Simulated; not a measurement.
## Molecular dynamics, with input and output: Si2H7OF (part 1 of 5)

The run: molecular dynamics of Si2H7OF. Method and program: RHF/6-31G*.

It belongs to a series of runs on one base structure; here: dynamics from the highest image of the converged band. Figures and captions count atoms from 1; the log counts them from 0 in places.

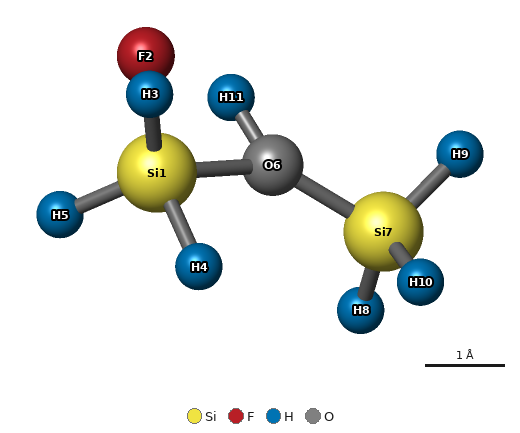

The input geometry (ball-and-stick view, seen at a tilt; atoms are numbered from 1 in the order of the input). Bond lengths as drawn: H–O 1.10 Å, H–Si 1.46 to 1.50 Å and O–Si 1.68 to 1.82 Å.

Input file
```yaml
crystal:
  periodic: [false, false, false]
  atoms:
    - { symbol: Si, position_ang: [-0.080721, -0.039508, -0.183666] }
    - { symbol: F, position_ang: [0.122826, -0.503932, 1.706823] }
    - { symbol: H, position_ang: [0.458855, 1.282214, 0.147883] }
    - { symbol: H, position_ang: [-0.707257, 0.205761, -1.519309] }
    - { symbol: H, position_ang: [0.841284, -1.140963, -0.479229] }
    - { symbol: O, position_ang: [-1.680538, -0.469078, 0.565404] }
    - { symbol: Si, position_ang: [-3.288716, -0.734168, 0.147996] }
    - { symbol: H, position_ang: [-3.457518, -2.138863, -0.244274] }
    - { symbol: H, position_ang: [-4.090428, -0.434776, 1.340425] }
    - { symbol: H, position_ang: [-3.621987, 0.163697, -0.960345] }
    - { symbol: H, position_ang: [-1.077501, -0.623182, 1.474996] }
basis:
  gaussian: { orbitals: "6-31G*" }
hamiltonian:
  xc: hf
md:
  timestep: 0.5
  n_steps: 200
  ensemble: nve
  temperature: 100.0
  initial_velocities: maxwell_boltzmann
  seed: 4659
```

Run on 1 thread of Arm Neoverse V2, 24 GiB of memory available, shared host.

Run as:
```bash
dft run input.yaml --threads 1 --pin off --max-ram 2048MiB --backend cpu --events-out ev --progress --plain --runs-dir out
```

Output
```
Engine: dft, aarch64-unknown-linux-gnu
Functional definition: HF
  exchange = exact_x
  correlation = 0
862 factors; integrals over basis functions are off by at most 6.6e-4 eV
mean field evaluation 1: about -20575.1334 eV, gradient 3.4e1 eV
mean field evaluation 2: about -20575.2183 eV, gradient 3.4e1 eV
mean field evaluation 4: about -20577.7043 eV, gradient 2.6e0 eV
mean field evaluation 8: about -20577.7318 eV, gradient 2.1e-1 eV
mean field -20577.73189073 eV, -756.2176988965 hartree, gradient 1.3e-5 eV, S^2 0.000000; 0 other end points of the search recorded, 0 dependent functions left out
the calculation of the forces begins
reference -20577.73189073 eV, -756.2176988965 hartree; 26, 26 occupied and 56, 56 virtual orbitals, 862 factors
md step     0: t =     0.00 fs  T =   100.0 K  F+E_penalty+E_count = -20577.73189073 eV  E_kin = 0.116334 eV  conserved = -20577.61555673 eV  (32 SCF iters)
these checks for a lower state are left out or cut short: starts, cluster_reference, orbital_swaps, neighbouring_geometries, increment
862 factors; integrals over basis functions are off by at most 6.6e-4 eV
mean field evaluation 16: about -20577.7302 eV, gradient 1.0e-3 eV
mean field -20577.73015494 eV, -756.2176351076 hartree, gradient 1.3e-5 eV, S^2 0.000000; 0 other end points of the search recorded, 0 dependent functions left out
the calculation of the forces begins
reference -20577.73015494 eV, -756.2176351076 hartree; 26, 26 occupied and 56, 56 virtual orbitals, 862 factors
md step     1: t =     0.50 fs  T =    98.5 K  F+E_penalty+E_count = -20577.73015494 eV  E_kin = 0.114614 eV  conserved = -20577.61554087 eV  (24 SCF iters)
[... from here on the SCF iterations and repeated set-up lines of each step are left out, up to the last step ...]
md step     2: t =     1.00 fs  T =    94.3 K  F+E_penalty+E_count = -20577.72522357 eV  E_kin = 0.109731 eV  conserved = -20577.61549277 eV  (24 SCF iters)
md step     3: t =     1.50 fs  T =    88.1 K  F+E_penalty+E_count = -20577.71786416 eV  E_kin = 0.102443 eV  conserved = -20577.61542155 eV  (24 SCF iters)
md step     4: t =     2.00 fs  T =    80.7 K  F+E_penalty+E_count = -20577.70921135 eV  E_kin = 0.093871 eV  conserved = -20577.61534055 eV  (24 SCF iters)
md step     5: t =     2.50 fs  T =    73.3 K  F+E_penalty+E_count = -20577.70055198 eV  E_kin = 0.085287 eV  conserved = -20577.61526528 eV  (24 SCF iters)
md step     6: t =     3.00 fs  T =    66.9 K  F+E_penalty+E_count = -20577.69307740 eV  E_kin = 0.077867 eV  conserved = -20577.61521045 eV  (25 SCF iters)
md step     7: t =     3.50 fs  T =    62.3 K  F+E_penalty+E_count = -20577.68765603 eV  E_kin = 0.072470 eV  conserved = -20577.61518582 eV  (25 SCF iters)
md step     8: t =     4.00 fs  T =    59.7 K  F+E_penalty+E_count = -20577.68467968 eV  E_kin = 0.069485 eV  conserved = -20577.61519436 eV  (24 SCF iters)
md step     9: t =     4.50 fs  T =    59.1 K  F+E_penalty+E_count = -20577.68401650 eV  E_kin = 0.068785 eV  conserved = -20577.61523174 eV  (24 SCF iters)
md step    10: t =     5.00 fs  T =    60.0 K  F+E_penalty+E_count = -20577.68507778 eV  E_kin = 0.069790 eV  conserved = -20577.61528751 eV  (24 SCF iters)
md step    11: t =     5.50 fs  T =    61.6 K  F+E_penalty+E_count = -20577.68697883 eV  E_kin = 0.071630 eV  conserved = -20577.61534873 eV  (25 SCF iters)
md step    12: t =     6.00 fs  T =    63.0 K  F+E_penalty+E_count = -20577.68874849 eV  E_kin = 0.073347 eV  conserved = -20577.61540143 eV  (25 SCF iters)
md step    13: t =     6.50 fs  T =    63.7 K  F+E_penalty+E_count = -20577.68954515 eV  E_kin = 0.074110 eV  conserved = -20577.61543511 eV  (26 SCF iters)
md step    14: t =     7.00 fs  T =    63.1 K  F+E_penalty+E_count = -20577.68882992 eV  E_kin = 0.073387 eV  conserved = -20577.61544295 eV  (25 SCF iters)
md step    15: t =     7.50 fs  T =    61.1 K  F+E_penalty+E_count = -20577.68647463 eV  E_kin = 0.071051 eV  conserved = -20577.61542360 eV  (25 SCF iters)
md step    16: t =     8.00 fs  T =    57.9 K  F+E_penalty+E_count = -20577.68278693 eV  E_kin = 0.067407 eV  conserved = -20577.61538013 eV  (25 SCF iters)
md step    17: t =     8.50 fs  T =    54.3 K  F+E_penalty+E_count = -20577.67845824 eV  E_kin = 0.063138 eV  conserved = -20577.61532021 eV  (26 SCF iters)
md step    18: t =     9.00 fs  T =    50.9 K  F+E_penalty+E_count = -20577.67444389 eV  E_kin = 0.059189 eV  conserved = -20577.61525466 eV  (25 SCF iters)
md step    19: t =     9.50 fs  T =    48.7 K  F+E_penalty+E_count = -20577.67179679 eV  E_kin = 0.056602 eV  conserved = -20577.61519443 eV  (24 SCF iters)
md step    20: t =    10.00 fs  T =    48.4 K  F+E_penalty+E_count = -20577.67148670 eV  E_kin = 0.056337 eV  conserved = -20577.61515015 eV  (25 SCF iters)
md step    21: t =    10.50 fs  T =    50.8 K  F+E_penalty+E_count = -20577.67423207 eV  E_kin = 0.059102 eV  conserved = -20577.61513013 eV  (25 SCF iters)
md step    22: t =    11.00 fs  T =    56.1 K  F+E_penalty+E_count = -20577.68037562 eV  E_kin = 0.065238 eV  conserved = -20577.61513771 eV  (25 SCF iters)
md step    23: t =    11.50 fs  T =    64.2 K  F+E_penalty+E_count = -20577.68983003 eV  E_kin = 0.074658 eV  conserved = -20577.61517161 eV  (32 SCF iters)
md step    24: t =    12.00 fs  T =    74.7 K  F+E_penalty+E_count = -20577.70210130 eV  E_kin = 0.086875 eV  conserved = -20577.61522592 eV  (32 SCF iters)
md step    25: t =    12.50 fs  T =    86.9 K  F+E_penalty+E_count = -20577.71638543 eV  E_kin = 0.101094 eV  conserved = -20577.61529119 eV  (32 SCF iters)
md step    26: t =    13.00 fs  T =   100.0 K  F+E_penalty+E_count = -20577.73171874 eV  E_kin = 0.116361 eV  conserved = -20577.61535729 eV  (32 SCF iters)
md step    27: t =    13.50 fs  T =   113.2 K  F+E_penalty+E_count = -20577.74714844 eV  E_kin = 0.131734 eV  conserved = -20577.61541403 eV  (32 SCF iters)
md step    28: t =    14.00 fs  T =   125.9 K  F+E_penalty+E_count = -20577.76189569 eV  E_kin = 0.146442 eV  conserved = -20577.61545331 eV  (32 SCF iters)
md step    29: t =    14.50 fs  T =   137.5 K  F+E_penalty+E_count = -20577.77548526 eV  E_kin = 0.160016 eV  conserved = -20577.61546934 eV  (32 SCF iters)
md step    30: t =    15.00 fs  T =   148.2 K  F+E_penalty+E_count = -20577.78783244 eV  E_kin = 0.172374 eV  conserved = -20577.61545892 eV  (32 SCF iters)
md step    31: t =    15.50 fs  T =   158.0 K  F+E_penalty+E_count = -20577.79928404 eV  E_kin = 0.183863 eV  conserved = -20577.61542084 eV  (32 SCF iters)
md step    32: t =    16.00 fs  T =   167.8 K  F+E_penalty+E_count = -20577.81061027 eV  E_kin = 0.195251 eV  conserved = -20577.61535948 eV  (32 SCF iters)
md step    33: t =    16.50 fs  T =   178.5 K  F+E_penalty+E_count = -20577.82291133 eV  E_kin = 0.207624 eV  conserved = -20577.61528688 eV  (33 SCF iters)
md step    34: t =    17.00 fs  T =   191.0 K  F+E_penalty+E_count = -20577.83739630 eV  E_kin = 0.222170 eV  conserved = -20577.61522671 eV  (32 SCF iters)
md step    35: t =    17.50 fs  T =   206.1 K  F+E_penalty+E_count = -20577.85500992 eV  E_kin = 0.239801 eV  conserved = -20577.61520849 eV  (32 SCF iters)
md step    36: t =    18.00 fs  T =   224.1 K  F+E_penalty+E_count = -20577.87599778 eV  E_kin = 0.260746 eV  conserved = -20577.61525197 eV  (33 SCF iters)
md step    37: t =    18.50 fs  T =   244.4 K  F+E_penalty+E_count = -20577.89962913 eV  E_kin = 0.284277 eV  conserved = -20577.61535249 eV  (32 SCF iters)
md step    38: t =    19.00 fs  T =   265.5 K  F+E_penalty+E_count = -20577.92430237 eV  E_kin = 0.308827 eV  conserved = -20577.61547552 eV  (33 SCF iters)
md step    39: t =    19.50 fs  T =   285.8 K  F+E_penalty+E_count = -20577.94808770 eV  E_kin = 0.332515 eV  conserved = -20577.61557282 eV  (32 SCF iters)
md step    40: t =    20.00 fs  T =   304.2 K  F+E_penalty+E_count = -20577.96947791 eV  E_kin = 0.353873 eV  conserved = -20577.61560476 eV  (32 SCF iters)
md step    41: t =    20.50 fs  T =   320.1 K  F+E_penalty+E_count = -20577.98798779 eV  E_kin = 0.372427 eV  conserved = -20577.61556056 eV  (33 SCF iters)
md step    42: t =    21.00 fs  T =   334.3 K  F+E_penalty+E_count = -20578.00431773 eV  E_kin = 0.388857 eV  conserved = -20577.61546039 eV  (33 SCF iters)
md step    43: t =    21.50 fs  T =   347.9 K  F+E_penalty+E_count = -20578.02003874 eV  E_kin = 0.404694 eV  conserved = -20577.61534500 eV  (32 SCF iters)
md step    44: t =    22.00 fs  T =   362.5 K  F+E_penalty+E_count = -20578.03695683 eV  E_kin = 0.421698 eV  conserved = -20577.61525864 eV  (32 SCF iters)
md step    45: t =    22.50 fs  T =   379.2 K  F+E_penalty+E_count = -20578.05641659 eV  E_kin = 0.441182 eV  conserved = -20577.61523454 eV  (31 SCF iters)
md step    46: t =    23.00 fs  T =   398.4 K  F+E_penalty+E_count = -20578.07879779 eV  E_kin = 0.463519 eV  conserved = -20577.61527918 eV  (31 SCF iters)
md step    47: t =    23.50 fs  T =   419.5 K  F+E_penalty+E_count = -20578.10342600 eV  E_kin = 0.488059 eV  conserved = -20577.61536675 eV  (32 SCF iters)
md step    48: t =    24.00 fs  T =   441.4 K  F+E_penalty+E_count = -20578.12899674 eV  E_kin = 0.513555 eV  conserved = -20577.61544218 eV  (31 SCF iters)
md step    49: t =    24.50 fs  T =   463.3 K  F+E_penalty+E_count = -20578.15442147 eV  E_kin = 0.538973 eV  conserved = -20577.61544854 eV  (31 SCF iters)
md step    50: t =    25.00 fs  T =   485.1 K  F+E_penalty+E_count = -20578.17967894 eV  E_kin = 0.564311 eV  conserved = -20577.61536805 eV  (31 SCF iters)
md step    51: t =    25.50 fs  T =   507.8 K  F+E_penalty+E_count = -20578.20603855 eV  E_kin = 0.590785 eV  conserved = -20577.61525372 eV  (31 SCF iters)
md step    52: t =    26.00 fs  T =   533.0 K  F+E_penalty+E_count = -20578.23522595 eV  E_kin = 0.620019 eV  conserved = -20577.61520693 eV  (24 SCF iters)
md step    53: t =    26.50 fs  T =   561.0 K  F+E_penalty+E_count = -20578.26790701 eV  E_kin = 0.652609 eV  conserved = -20577.61529825 eV  (24 SCF iters)
md step    54: t =    27.00 fs  T =   590.7 K  F+E_penalty+E_count = -20578.30266613 eV  E_kin = 0.687169 eV  conserved = -20577.61549711 eV  (24 SCF iters)
md step    55: t =    27.50 fs  T =   619.6 K  F+E_penalty+E_count = -20578.33647279 eV  E_kin = 0.720783 eV  conserved = -20577.61568965 eV  (24 SCF iters)
md step    56: t =    28.00 fs  T =   645.2 K  F+E_penalty+E_count = -20578.36638463 eV  E_kin = 0.750618 eV  conserved = -20577.61576641 eV  (24 SCF iters)
md step    57: t =    28.50 fs  T =   666.6 K  F+E_penalty+E_count = -20578.39121250 eV  E_kin = 0.775518 eV  conserved = -20577.61569433 eV  (24 SCF iters)
md step    58: t =    29.00 fs  T =   684.7 K  F+E_penalty+E_count = -20578.41205726 eV  E_kin = 0.796535 eV  conserved = -20577.61552258 eV  (24 SCF iters)
md step    59: t =    29.50 fs  T =   701.6 K  F+E_penalty+E_count = -20578.43158602 eV  E_kin = 0.816245 eV  conserved = -20577.61534053 eV  (24 SCF iters)
md step    60: t =    30.00 fs  T =   719.8 K  F+E_penalty+E_count = -20578.45265235 eV  E_kin = 0.837422 eV  conserved = -20577.61523007 eV  (24 SCF iters)
md step    61: t =    30.50 fs  T =   740.8 K  F+E_penalty+E_count = -20578.47699905 eV  E_kin = 0.861762 eV  conserved = -20577.61523677 eV  (24 SCF iters)
md step    62: t =    31.00 fs  T =   764.3 K  F+E_penalty+E_count = -20578.50455097 eV  E_kin = 0.889199 eV  conserved = -20577.61535239 eV  (25 SCF iters)
md step    63: t =    31.50 fs  T =   789.1 K  F+E_penalty+E_count = -20578.53355070 eV  E_kin = 0.918033 eV  conserved = -20577.61551779 eV  (24 SCF iters)
md step    64: t =    32.00 fs  T =   813.1 K  F+E_penalty+E_count = -20578.56150356 eV  E_kin = 0.945861 eV  conserved = -20577.61564303 eV  (25 SCF iters)
md step    65: t =    32.50 fs  T =   834.6 K  F+E_penalty+E_count = -20578.58657082 eV  E_kin = 0.970917 eV  conserved = -20577.61565429 eV  (25 SCF iters)
md step    66: t =    33.00 fs  T =   853.7 K  F+E_penalty+E_count = -20578.60866034 eV  E_kin = 0.993108 eV  conserved = -20577.61555274 eV  (25 SCF iters)
md step    67: t =    33.50 fs  T =   871.6 K  F+E_penalty+E_count = -20578.62935820 eV  E_kin = 1.013926 eV  conserved = -20577.61543250 eV  (24 SCF iters)
md step    68: t =    34.00 fs  T =   889.7 K  F+E_penalty+E_count = -20578.65048678 eV  E_kin = 1.035071 eV  conserved = -20577.61541538 eV  (24 SCF iters)
md step    69: t =    34.50 fs  T =   908.4 K  F+E_penalty+E_count = -20578.67228992 eV  E_kin = 1.056748 eV  conserved = -20577.61554187 eV  (31 SCF iters)
md step    70: t =    35.00 fs  T =   925.9 K  F+E_penalty+E_count = -20578.69284543 eV  E_kin = 1.077119 eV  conserved = -20577.61572679 eV  (24 SCF iters)
md step    71: t =    35.50 fs  T =   940.0 K  F+E_penalty+E_count = -20578.70933030 eV  E_kin = 1.093496 eV  conserved = -20577.61583433 eV  (24 SCF iters)
md step    72: t =    36.00 fs  T =   949.2 K  F+E_penalty+E_count = -20578.72006967 eV  E_kin = 1.104283 eV  conserved = -20577.61578680 eV  (24 SCF iters)
md step    73: t =    36.50 fs  T =   954.3 K  F+E_penalty+E_count = -20578.72575108 eV  E_kin = 1.110143 eV  conserved = -20577.61560797 eV  (24 SCF iters)
md step    74: t =    37.00 fs  T =   957.3 K  F+E_penalty+E_count = -20578.72910368 eV  E_kin = 1.113714 eV  conserved = -20577.61538993 eV  (24 SCF iters)
md step    75: t =    37.50 fs  T =   961.3 K  F+E_penalty+E_count = -20578.73350201 eV  E_kin = 1.118270 eV  conserved = -20577.61523224 eV  (25 SCF iters)
md step    76: t =    38.00 fs  T =   968.1 K  F+E_penalty+E_count = -20578.74140602 eV  E_kin = 1.126208 eV  conserved = -20577.61519814 eV  (24 SCF iters)
md step    77: t =    38.50 fs  T =   978.3 K  F+E_penalty+E_count = -20578.75335299 eV  E_kin = 1.138058 eV  conserved = -20577.61529450 eV  (25 SCF iters)
md step    78: t =    39.00 fs  T =   990.6 K  F+E_penalty+E_count = -20578.76785077 eV  E_kin = 1.152381 eV  conserved = -20577.61546966 eV  (25 SCF iters)
md step    79: t =    39.50 fs  T =  1002.8 K  F+E_penalty+E_count = -20578.78220364 eV  E_kin = 1.166573 eV  conserved = -20577.61563015 eV  (24 SCF iters)
md step    80: t =    40.00 fs  T =  1012.9 K  F+E_penalty+E_count = -20578.79397560 eV  E_kin = 1.178293 eV  conserved = -20577.61568306 eV  (24 SCF iters)
md step    81: t =    40.50 fs  T =  1020.2 K  F+E_penalty+E_count = -20578.80240018 eV  E_kin = 1.186803 eV  conserved = -20577.61559730 eV  (24 SCF iters)
md step    82: t =    41.00 fs  T =  1025.8 K  F+E_penalty+E_count = -20578.80880338 eV  E_kin = 1.193360 eV  conserved = -20577.61544373 eV  (24 SCF iters)
md step    83: t =    41.50 fs  T =  1031.6 K  F+E_penalty+E_count = -20578.81549962 eV  E_kin = 1.200145 eV  conserved = -20577.61535492 eV  (24 SCF iters)
md step    84: t =    42.00 fs  T =  1038.7 K  F+E_penalty+E_count = -20578.82380621 eV  E_kin = 1.208393 eV  conserved = -20577.61541369 eV  (24 SCF iters)
md step    85: t =    42.50 fs  T =  1046.3 K  F+E_penalty+E_count = -20578.83282465 eV  E_kin = 1.217251 eV  conserved = -20577.61557330 eV  (24 SCF iters)
md step    86: t =    43.00 fs  T =  1052.5 K  F+E_penalty+E_count = -20578.84013309 eV  E_kin = 1.224433 eV  conserved = -20577.61570037 eV  (24 SCF iters)
md step    87: t =    43.50 fs  T =  1055.7 K  F+E_penalty+E_count = -20578.84377352 eV  E_kin = 1.228081 eV  conserved = -20577.61569210 eV  (24 SCF iters)
md step    88: t =    44.00 fs  T =  1055.8 K  F+E_penalty+E_count = -20578.84382853 eV  E_kin = 1.228282 eV  conserved = -20577.61554616 eV  (24 SCF iters)
md step    89: t =    44.50 fs  T =  1054.9 K  F+E_penalty+E_count = -20578.84249623 eV  E_kin = 1.227151 eV  conserved = -20577.61534506 eV  (24 SCF iters)
md step    90: t =    45.00 fs  T =  1055.3 K  F+E_penalty+E_count = -20578.84286071 eV  E_kin = 1.227668 eV  conserved = -20577.61519254 eV  (25 SCF iters)
md step    91: t =    45.50 fs  T =  1059.1 K  F+E_penalty+E_count = -20578.84728127 eV  E_kin = 1.232120 eV  conserved = -20577.61516094 eV  (25 SCF iters)
md step    92: t =    46.00 fs  T =  1066.7 K  F+E_penalty+E_count = -20578.85623803 eV  E_kin = 1.240972 eV  conserved = -20577.61526608 eV  (24 SCF iters)
md step    93: t =    46.50 fs  T =  1076.7 K  F+E_penalty+E_count = -20578.86807574 eV  E_kin = 1.252614 eV  conserved = -20577.61546221 eV  (24 SCF iters)
md step    94: t =    47.00 fs  T =  1086.6 K  F+E_penalty+E_count = -20578.87972844 eV  E_kin = 1.264072 eV  conserved = -20577.61565676 eV  (24 SCF iters)
md step    95: t =    47.50 fs  T =  1093.8 K  F+E_penalty+E_count = -20578.88818104 eV  E_kin = 1.272434 eV  conserved = -20577.61574660 eV  (32 SCF iters)
md step    96: t =    48.00 fs  T =  1097.2 K  F+E_penalty+E_count = -20578.89205924 eV  E_kin = 1.276383 eV  conserved = -20577.61567657 eV  (24 SCF iters)
md step    97: t =    48.50 fs  T =  1097.7 K  F+E_penalty+E_count = -20578.89243257 eV  E_kin = 1.276941 eV  conserved = -20577.61549145 eV  (24 SCF iters)
md step    98: t =    49.00 fs  T =  1097.5 K  F+E_penalty+E_count = -20578.89209602 eV  E_kin = 1.276774 eV  conserved = -20577.61532190 eV  (24 SCF iters)
md step    99: t =    49.50 fs  T =  1098.8 K  F+E_penalty+E_count = -20578.89359965 eV  E_kin = 1.278313 eV  conserved = -20577.61528620 eV  (24 SCF iters)
md step   100: t =    50.00 fs  T =  1102.1 K  F+E_penalty+E_count = -20578.89749729 eV  E_kin = 1.282110 eV  conserved = -20577.61538724 eV  (24 SCF iters)
md step   101: t =    50.50 fs  T =  1106.1 K  F+E_penalty+E_count = -20578.90230128 eV  E_kin = 1.286787 eV  conserved = -20577.61551430 eV  (24 SCF iters)
md step   102: t =    51.00 fs  T =  1109.4 K  F+E_penalty+E_count = -20578.90610812 eV  E_kin = 1.290559 eV  conserved = -20577.61554886 eV  (24 SCF iters)
md step   103: t =    51.50 fs  T =  1111.4 K  F+E_penalty+E_count = -20578.90838689 eV  E_kin = 1.292931 eV  conserved = -20577.61545603 eV  (24 SCF iters)
md step   104: t =    52.00 fs  T =  1113.4 K  F+E_penalty+E_count = -20578.91054714 eV  E_kin = 1.295255 eV  conserved = -20577.61529220 eV  (24 SCF iters)
md step   105: t =    52.50 fs  T =  1117.4 K  F+E_penalty+E_count = -20578.91511134 eV  E_kin = 1.299959 eV  conserved = -20577.61515273 eV  (24 SCF iters)
md step   106: t =    53.00 fs  T =  1125.3 K  F+E_penalty+E_count = -20578.92424664 eV  E_kin = 1.309131 eV  conserved = -20577.61511535 eV  (24 SCF iters)
md step   107: t =    53.50 fs  T =  1137.5 K  F+E_penalty+E_count = -20578.93852825 eV  E_kin = 1.323319 eV  conserved = -20577.61520975 eV  (24 SCF iters)
md step   108: t =    54.00 fs  T =  1152.8 K  F+E_penalty+E_count = -20578.95646240 eV  E_kin = 1.341055 eV  conserved = -20577.61540726 eV  (24 SCF iters)
md step   109: t =    54.50 fs  T =  1168.5 K  F+E_penalty+E_count = -20578.97494205 eV  E_kin = 1.359313 eV  conserved = -20577.61562905 eV  (24 SCF iters)
md step   110: t =    55.00 fs  T =  1181.7 K  F+E_penalty+E_count = -20578.99050394 eV  E_kin = 1.374732 eV  conserved = -20577.61577199 eV  (24 SCF iters)
md step   111: t =    55.50 fs  T =  1190.7 K  F+E_penalty+E_count = -20579.00093310 eV  E_kin = 1.385173 eV  conserved = -20577.61576024 eV  (24 SCF iters)
md step   112: t =    56.00 fs  T =  1195.5 K  F+E_penalty+E_count = -20579.00639926 eV  E_kin = 1.390795 eV  conserved = -20577.61560390 eV  (24 SCF iters)
```

Run time: the run behind this (11 atoms in its input) needed 4.1 min on one thread of Arm Neoverse V2. The machine was shared with other jobs. The program was a development build.
